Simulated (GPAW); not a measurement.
# 2H-MoOS monolayer: simulated STM images

What would a tunnelling microscope show on 2H-MoOS monolayer?

Program: GPAW 26.7.0. Level of theory: GPAW, PAW setups; layer in a repeated cell with vacuum, relaxation of atoms and in-plane cell, in the first sound run; inputs show where later runs differ. Results are calculated unless marked as measured.

### 1. The structure

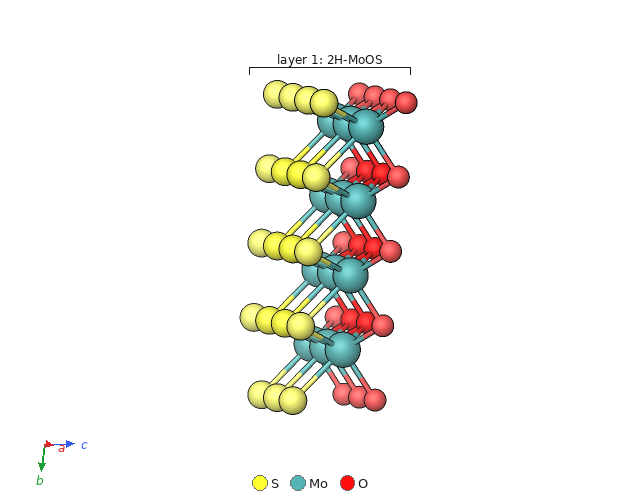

The cell as given, from the side, with the c axis across the page (sulfur yellow, molybdenum teal, oxygen red). 2×3×1 cells are drawn. Some periodic images of atoms are drawn too.

The cell holds 3 atoms: 1 S, 1 Mo and 1 O. Cell: a = 3.004 Å, b = 3.004 Å, c = 20.862 Å, α = 90.0°, β = 90.0°, γ = 120.0°. Vacuum lies along c.

### 2. Relaxation

The atoms are relaxed first, since the surface dipole, and with it the work function, follows the positions of the outer layers.

run.py reads:

```python
import json
import numpy as np
from ase import Atoms
from ase.filters import FrechetCellFilter
from ase.optimize import BFGS
from gpaw import GPAW, PW

slab = Atoms(
    ['S', 'Mo', 'O'],
    positions=[
        [-0.00000, 1.73427, 9.00000],
        [0.00000, 0.00000, 10.73903],
        [-0.00000, 1.73427, 11.86182]],
    cell=[[3.00385, 0.0, 0.0], [-1.50193, 2.60141, 0.0], [0.0, 0.0, 20.8618]],
    pbc=[True, True, True])

slab.calc = GPAW(mode=PW(600), xc='PBE', kpts={'size': (12, 12, 1), 'gamma': True},
                 occupations={'name': 'fermi-dirac', 'width': 0.05}, nbands='160%',
                 convergence={'density': 1e-05}, maxiter=200,
                 symmetry={'tolerance': 1e-3}, txt='slab.txt')
result = {}
# The in-plane cell is free; stress needs a cell that repeats along all three vectors
path = []
opt = BFGS(FrechetCellFilter(slab, mask=[1, 1, 0, 0, 0, 1]), maxstep=0.2)
opt.attach(lambda: path.append((slab.get_potential_energy(), slab.positions.tolist(), slab.get_forces().tolist())))
result['relaxed'] = bool(opt.run(fmax=0.02, steps=45))
result['path'] = path
result['cell'] = slab.cell.tolist()
print('in-plane lattice', slab.cell.cellpar().round(4)[[0, 1, 5]])
energy = slab.get_potential_energy()
fermi = slab.calc.get_fermi_level()
v = slab.calc.get_electrostatic_potential().mean((0, 1)) - fermi
n = slab.calc.get_pseudo_density().mean((0, 1))
L = slab.cell[2, 2]
z = np.arange(len(v)) * L / len(v)
low, high = slab.positions[:, 2].min(), slab.positions[:, 2].max()
below, above = np.interp([low - 6.8, high + 6.8], z, v)
slopes = [np.interp(x, z, np.gradient(v, z)) for x in (low - 6.8, high + 6.8)]
eps = np.array([[slab.calc.get_eigenvalues(k, s) for k in range(len(slab.calc.get_ibz_k_points()))]
                for s in range(slab.calc.get_number_of_spins())]) - fermi
top, bottom = eps[eps < 0].max(), eps[eps > 0].min()
dipole = slab.get_dipole_moment()[2]
print(f'energy {energy:.4f} eV, Fermi level {fermi:.4f} eV, dipole {dipole:.5f} e A')
print(f'potential 6.8 A off the faces, from the Fermi level: lower {below:.4f} eV, upper {above:.4f} eV')
print(f'slope of the potential there: lower {slopes[0]:.5f}, upper {slopes[1]:.5f} eV/A')
print(f'nearest levels on the mesh: {top:.4f} and {bottom:.4f} eV')
print('magnetic moment', round(slab.get_magnetic_moment(), 3))
result.update(energy=energy, fermi=fermi, dipole=dipole, below=below, above=above, slopes=slopes, edges=[top, bottom],
              z=z.tolist(), v=v.tolist(), n=n.tolist(), positions=slab.positions.tolist(),
              forces=slab.get_forces(apply_constraint=False).tolist(), moments=slab.get_magnetic_moments().tolist())
json.dump(result, open('result.json', 'w'))
```

The run is started by

```console
$ OMP_NUM_THREADS=1 OPENBLAS_NUM_THREADS=1 python run.py
```

What it wrote:

```text
Step          Energy          fmax
BFGS:    0      -24.296398        2.016839
BFGS:    1      -24.374424        0.971177
BFGS:    2      -24.396232        0.396748
BFGS:    3      -24.398533        0.219873
BFGS:    4      -24.398785        0.007254
in-plane lattice [  2.9827   2.9827 120.0001]
energy -24.3988 eV, Fermi level -1.4816 eV, dipole -0.09815 e A
potential 6.8 A off the faces, from the Fermi level: lower 5.0017 eV, upper 5.4955 eV
slope of the potential there: lower -0.11044, upper -0.11040 eV/A
nearest levels on the mesh: -0.5802 and 0.5991 eV
magnetic moment 0.0
```

Elapsed: 3.5 min, on 1 thread of Arm Neoverse V1, shared host; peak memory 0.36 GiB.

This run has no spin polarisation, although Mo can carry a moment.

This step gave:

```yaml
dipole_along_the_normal: -0.09815 e·Å
levels_nearest_the_fermi_level_on_the_mesh: -0.5802, 0.5991 eV from the Fermi level
```

Table of electrostatic potential energy of an electron (without an applied field's), less the Fermi level, planar mean by z:

```csv
z (Å),"electrostatic potential energy of an electron (without an applied field's), less the Fermi level, planar mean (eV)"
0,5.25
2,5.03
4,4.81
6,4.58
8,2.35
10,-9.09
12,-8.11
14,6.00
16,5.79
18,5.57
20,5.35
```

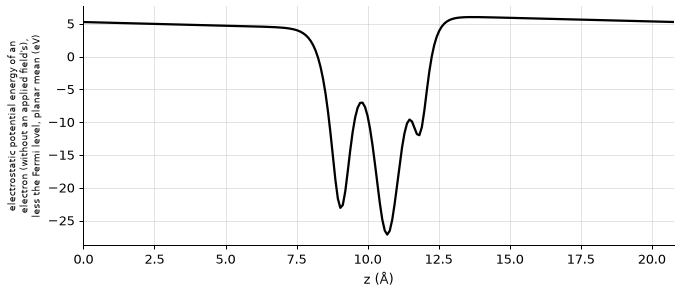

Electrostatic potential energy of an electron (without an applied field's), less the Fermi level, planar mean against z.

Table of pseudo valence density, planar mean by z:

```csv
z (Å),"pseudo valence density, planar mean (e/Å³)"
5,9.2e-6
6,2.0e-4
7,0.00472
8,0.112
9,0.437
10,0.566
11,1.25
12,0.861
13,0.0297
14,7.3e-4
15,2.4e-5
```

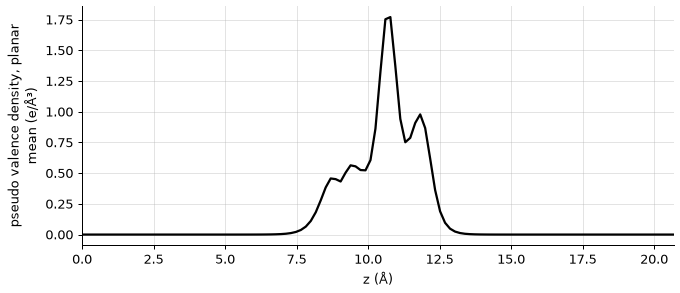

Pseudo valence density, planar mean, plotted against z.

The relaxation lowered the energy of the cell by 0.102 eV (energies extrapolated to zero smearing; the optimiser's log prints free energies). The largest force left on a free atom is 0.0059 eV/Å.

### 3. Plane waves, PBE

With the geometry fixed, the planar mean of the potential gives the vacuum level on each side.

This step: GPAW, PAW setups; slab in vacuum (GPAW 26.7.0).

The cell differs from the one that the last finished run ended in (c 20.862 → 20.789 Å).

run.py reads:

```python
import json
import numpy as np
from ase import Atoms
from ase.dft.stm import STM
from gpaw import GPAW, PW

slab = Atoms(
    ['S', 'Mo', 'O'],
    positions=[
        [-0.00000, 1.72208, 9.00000],
        [0.00000, 0.00000, 10.63589],
        [-0.00000, 1.72208, 11.78889]],
    cell=[[2.98274, -0.0, 0.0], [-1.49137, 2.58313, 0.0], [0.0, 0.0, 20.7889]],
    pbc=[True, True, False])

slab.calc = GPAW(mode=PW(500), xc='PBE', kpts={'size': (12, 12, 1), 'gamma': True},
                 occupations={'name': 'fermi-dirac', 'width': 0.05}, nbands='160%',
                 convergence={'density': 1e-05}, maxiter=200,
                 poissonsolver={'dipolelayer': 'xy'},
                 symmetry={'tolerance': 1e-3}, txt='slab.txt')
result = {}
energy = slab.get_potential_energy()
fermi = slab.calc.get_fermi_level()
v = slab.calc.get_electrostatic_potential().mean((0, 1)) - fermi
n = slab.calc.get_pseudo_density().mean((0, 1))
L = slab.cell[2, 2]
z = np.arange(len(v)) * L / len(v)
low, high = slab.positions[:, 2].min(), slab.positions[:, 2].max()
below, above = np.interp([low - 6.8, high + 6.8], z, v)
slopes = [np.interp(x, z, np.gradient(v, z)) for x in (low - 6.8, high + 6.8)]
eps = np.array([[slab.calc.get_eigenvalues(k, s) for k in range(len(slab.calc.get_ibz_k_points()))]
                for s in range(slab.calc.get_number_of_spins())]) - fermi
top, bottom = eps[eps < 0].max(), eps[eps > 0].min()
dipole = slab.get_dipole_moment()[2]
print(f'energy {energy:.4f} eV, Fermi level {fermi:.4f} eV, dipole {dipole:.5f} e A')
print(f'potential 6.8 A off the faces, from the Fermi level: lower {below:.4f} eV, upper {above:.4f} eV')
print(f'slope of the potential there: lower {slopes[0]:.5f}, upper {slopes[1]:.5f} eV/A')
print(f'nearest levels on the mesh: {top:.4f} and {bottom:.4f} eV')
print('magnetic moment', round(slab.get_magnetic_moment(), 3))
result.update(energy=energy, fermi=fermi, dipole=dipole, below=below, above=above, slopes=slopes, edges=[top, bottom],
              z=z.tolist(), v=v.tolist(), n=n.tolist(), positions=slab.positions.tolist(),
              forces=slab.get_forces(apply_constraint=False).tolist(), moments=slab.get_magnetic_moments().tolist())

# Images need the states of the whole zone, up to time reversal
slab.calc = slab.calc.fixed_density(symmetry={'point_group': False}, txt='states.txt', nbands='280%',
                                    convergence={'bands': 'CBM+2.3'})
stm = STM(slab)
result['stm'] = []
for bias in [-1.5, 2.0]:
    height = high + 3.5
    current = stm.get_averaged_current(bias, height)
    x, y, h = stm.scan(bias, current)
    i, f = divmod(height / L * stm.ldos.shape[2], 1)
    I = abs((1 - f) * stm.ldos[:, :, int(i)] + f * stm.ldos[:, :, int(i) + 1])
    print(f'bias {bias} V: mean current at 3.5 A {current:.4e}, corrugation {np.ptp(h):.4f} A')
    result['stm'].append(dict(bias=bias, current=current, h=(h - high).tolist(), I=I.tolist()))
json.dump(result, open('result.json', 'w'))
```

What it wrote:

```text
energy -24.0488 eV, Fermi level -1.4852 eV, dipole -0.07760 e A
potential 6.8 A off the faces, from the Fermi level: lower 4.3630 eV, upper 6.1825 eV
slope of the potential there: lower -0.00074, upper 0.00055 eV/A
nearest levels on the mesh: -0.5777 and 0.5958 eV
magnetic moment 0.0
bias -1.5 V: mean current at 3.5 A 1.4040e-06, corrugation 0.2397 A
bias 2.0 V: mean current at 3.5 A 9.1136e-06, corrugation 0.0988 A
```

Run time: 2.2 min. Hardware: 1 thread; peak memory 0.5 GiB.

This step gave:

| Property | Result |
| --- | --- |
| dipole along the normal | -0.07760 e·Å |
| levels nearest the Fermi level on the mesh | -0.5777, 0.5958 eV from the Fermi level |
| upper work function | 6.183 eV |
| lower work function | 4.363 eV |
| corrugation -1.5 | 0.2397 Å |
| corrugation 2 | 0.09883 Å |
| upper ionisation energy | 6.760 eV |

The electrostatic potential energy of an electron (without an applied field's), less the Fermi level, planar mean by z:

| z (Å) | electrostatic potential energy of an electron (without an applied field's), less the Fermi level, planar mean (eV) |
| --- | --- |
| 0 | 5.27 |
| 2 | 4.36 |
| 4 | 4.36 |
| 6 | 4.36 |
| 8 | 1.89 |
| 10 | -10.4 |
| 12 | -6.07 |
| 14 | 6.17 |
| 16 | 6.18 |
| 18 | 6.18 |
| 20 | 6.18 |

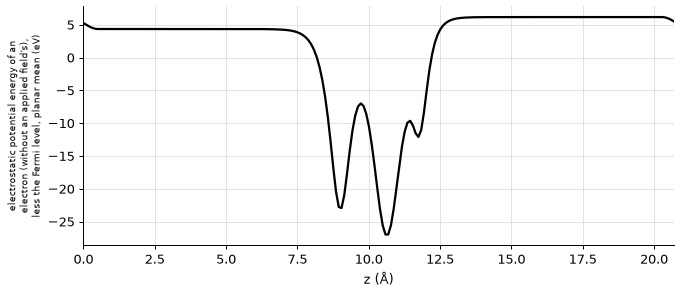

Electrostatic potential energy of an electron (without an applied field's), less the Fermi level, planar mean against z.

Pseudo valence density, planar mean against z:

| z (Å) | pseudo valence density, planar mean (e/Å³) |
| --- | --- |
| 5 | 1.2e-5 |
| 6 | 2.5e-4 |
| 7 | 0.00589 |
| 8 | 0.137 |
| 9 | 0.448 |
| 10 | 0.589 |
| 11 | 1.11 |
| 12 | 0.776 |
| 13 | 0.0241 |
| 14 | 5.7e-4 |
| 15 | 1.9e-5 |

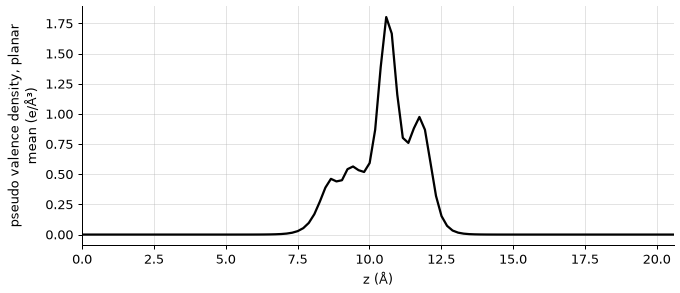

Pseudo valence density, planar mean against z.

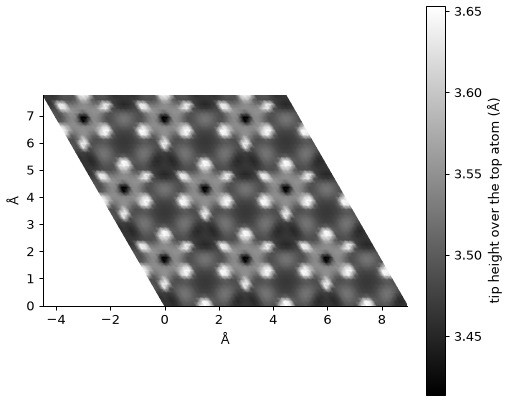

Tip height over the top atom over a1 and a2. Sample bias -1.5 V, constant current at the mean current 3.5 Å over the top atom. The cell is repeated, with its origin at the lower left corner.

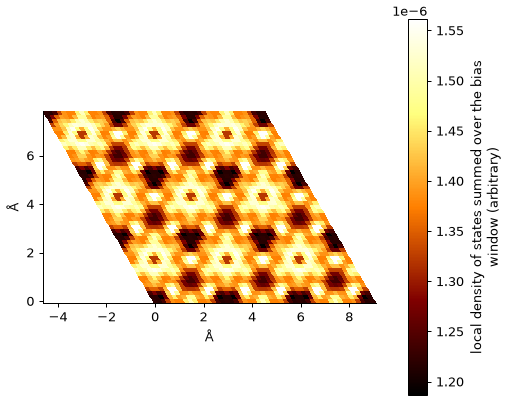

Local density of states summed over the bias window over a1 and a2. Sample bias -1.5 V, constant height 3.5 Å over the top atom. The cell is repeated, with its origin at the lower left corner.

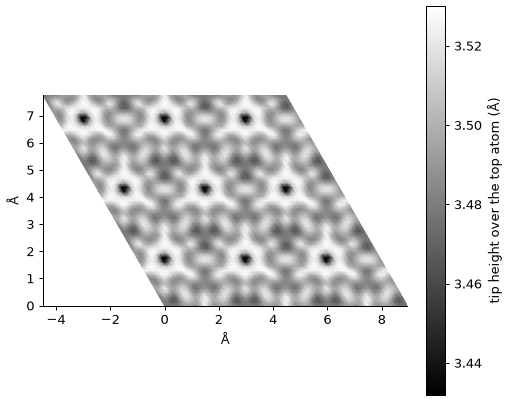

Tip height over the top atom over a1 and a2. Sample bias 2 V, constant current at the mean current 3.5 Å over the top atom. The cell is repeated, with its origin at the lower left corner.

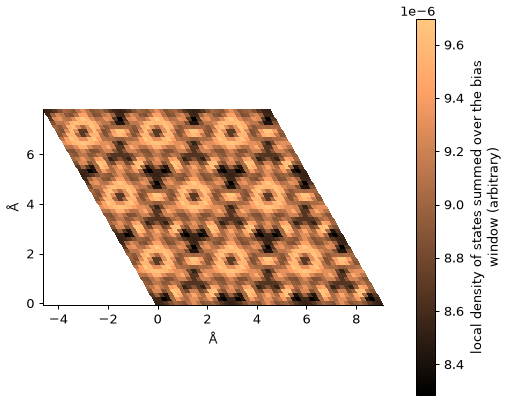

Local density of states summed over the bias window over a1 and a2. Sample bias 2 V, constant height 3.5 Å over the top atom. The cell is repeated, with its origin at the lower left corner.

The layer is gapped, so the Fermi level lies somewhere inside the gap, set by smearing and numerics, and these work functions are no property of the material; the band edges below the vacuum level are. The potential is flat to 7.4e-4 eV/Å where it is read, so the vacuum is wide enough.

### 4. A changed run

One more run, with changed settings.

Changes to run.py since step 3:

```diff
@@ -3,4 +3,3 @@
 from ase import Atoms
-from ase.dft.stm import STM
-from gpaw import GPAW, PW
+from gpaw import GPAW
 
@@ -15,5 +14,5 @@
 
-slab.calc = GPAW(mode=PW(500), xc='PBE', kpts={'size': (12, 12, 1), 'gamma': True},
+slab.calc = GPAW(mode='fd', h=0.4, xc='PBE', kpts={'size': (12, 12, 1), 'gamma': True},
                  occupations={'name': 'fermi-dirac', 'width': 0.05}, nbands='160%',
-                 convergence={'density': 1e-05}, maxiter=200,
+                 convergence={'density': 1e-05}, maxiter=75,
                  poissonsolver={'dipolelayer': 'xy'},
@@ -42,16 +41,2 @@
               forces=slab.get_forces(apply_constraint=False).tolist(), moments=slab.get_magnetic_moments().tolist())
-
-# Images need the states of the whole zone, up to time reversal
-slab.calc = slab.calc.fixed_density(symmetry={'point_group': False}, txt='states.txt', nbands='280%',
-                                    convergence={'bands': 'CBM+2.3'})
-stm = STM(slab)
-result['stm'] = []
-for bias in [-1.5, 2.0]:
-    height = high + 3.5
-    current = stm.get_averaged_current(bias, height)
-    x, y, h = stm.scan(bias, current)
-    i, f = divmod(height / L * stm.ldos.shape[2], 1)
-    I = abs((1 - f) * stm.ldos[:, :, int(i)] + f * stm.ldos[:, :, int(i) + 1])
-    print(f'bias {bias} V: mean current at 3.5 A {current:.4e}, corrugation {np.ptp(h):.4f} A')
-    result['stm'].append(dict(bias=bias, current=current, h=(h - high).tolist(), I=I.tolist()))
 json.dump(result, open('result.json', 'w'))
```

What it wrote:

```text
energy -27.4622 eV, Fermi level -5.2190 eV, dipole -0.06559 e A
potential 6.8 A off the faces, from the Fermi level: lower 4.4491 eV, upper 5.9888 eV
slope of the potential there: lower 0.00000, upper 0.00000 eV/A
nearest levels on the mesh: -0.4727 and 0.4984 eV
magnetic moment 0.0
```

It took 14 s on 1 thread; peak memory 0.15 GiB.

The run finished. A setting was moved off its sound value on purpose, so it serves as a test and not as the result.

The fault put into the input: a grid far too coarse (mode = "fd" and h = 0.4).

The two runs compared:

| quantity | this run | sound run | difference |
| --- | --- | --- | --- |
| dipole along the normal (e·Å) | -0.065590 | -0.077605 | 0.0120 |
| upper work function (eV) | 5.9888 | 6.1825 | -0.194 |
| lower work function (eV) | 4.4491 | 4.3630 | 0.0861 |
| upper ionisation energy (eV) | 6.4615 | 6.7602 | -0.299 |

One result that differs is the dipole along the normal, -0.0656 e·Å against -0.0776 e·Å.

### 5. Summary of results

| Quantity | Value |
| --- | --- |
| work function, upper and lower face (Fermi level placed in the gap by the smearing) | 6.183 and 4.363 eV |
| ionisation energy from the upper face (highest filled level on the mesh) | 6.76 eV |
| electron affinity from the upper face (lowest empty Kohn-Sham level on the mesh) | 5.59 eV |
| dipole along the normal | -0.0776 e Å |
| corrugation at -1.5 V | 0.240 Å as printed, 0.085 Å or less without short-wave noise |
| corrugation at 2 V | 0.0988 Å as printed, 0.031 Å or less without short-wave noise |

In words: At -1.5 V and 2 V GPAW's map carries short-wave noise, which can't be real at this height: without waves under 1.5 Å it spans 0.085 Å against 0.24 Å printed and 0.031 Å against 0.099 Å printed. The reading below uses the filtered value, which may still be too high. The corrugation at constant current is largest at -1.5 V, where the tip height varies by 0.085 Å over the cell. Negative sample bias images filled states, positive bias empty ones. The two faces differ by 1.8 eV, the step that the slab's dipole makes (e p/(ε0 A) gives 1.8 eV), so the dipole layer is needed. The levels nearest the Fermi level on the mesh lie 1.17 eV apart, so the slab is gapped there: the smearing puts the Fermi level inside the gap, and from either face the ionisation energy is the work function plus 0.58 eV. Both are Kohn-Sham levels on the mesh, and semilocal gaps are too small, so the affinity tends to come out too large and the ionisation energy too small. The images are of Tersoff-Hamann type: an s-wave tip, no tip-sample forces, heights closer than in a microscope. The relaxation of atoms and cell ran in a fully periodic cell without the dipole layer, so the atoms of this polar layer felt a small spurious field. Biases count from a Fermi level whose place in the gap is arbitrary, so only their reach past the band edges has a meaning. The layer's cell and atoms come from the relaxation; spin-orbit coupling and temperature are left out.

[Logs are printed without paths, hosts, clocks, repeated set-up lines and the standing remarks that a program may print on its own settings, such as how far it seeks lower states.]

[Hosts, paths, dates, database ids (printed as entryN), source tags and the programs' standing remarks are cut or masked in the printed files.]
